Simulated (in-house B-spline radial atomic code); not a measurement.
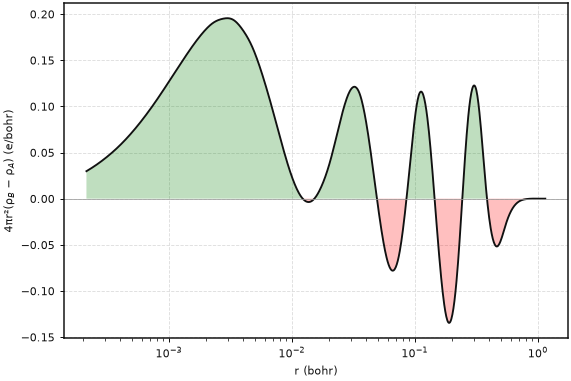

The Pu³⁸⁺ ion in [Kr] 4d10 4f10 (high spin) was computed by two methods: AM05; BP86. Both runs are scalar-relativistic, spin-polarised and spherical. Computed with an in-house B-spline radial code.

The plot shows the radial density of run B less that of run A; on the logarithmic r axis, areas aren't charges.

A is AM05 and B is BP86.

**Where does the charge move between the methods?**

B holds 0.019 electrons more than A where the difference is positive (most at r = 0.0030 bohr) and as many fewer where it is negative (most at r = 0.19 bohr), out of 56 electrons.

Time and hardware: two timed runs behind this took 0.6 s of wall time each, on one thread (processor not recorded).
